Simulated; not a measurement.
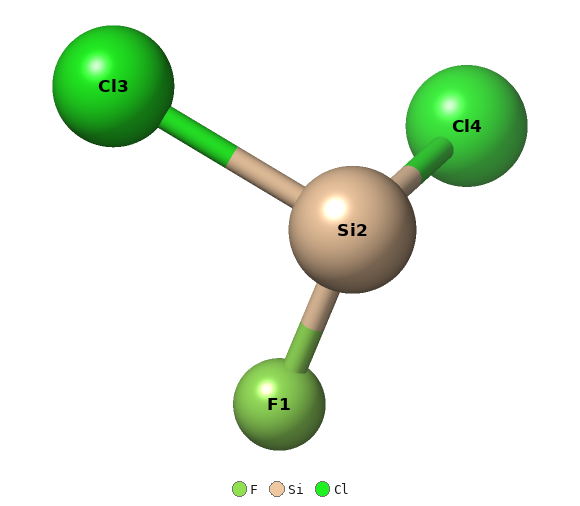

Numbered structure. The species has charge −1 and is a spin singlet. The computed structure is the end point of a PBE0-D4/def2-TZVPD optimisation. No frequency run is at hand to confirm it as a minimum.

**Describe the coordination of atom 2.**

Si2 has 3 neighbours (F1 at 1.65, Cl3 at 2.22, Cl4 at 2.22 Å); the arrangement is trigonal pyramidal.

Cost: the PBE0-D4/def2-TZVPD run behind this (4 atoms in its input) took 28 s on 2 threads of Arm Neoverse V2. The host was shared, and the program was a development build.
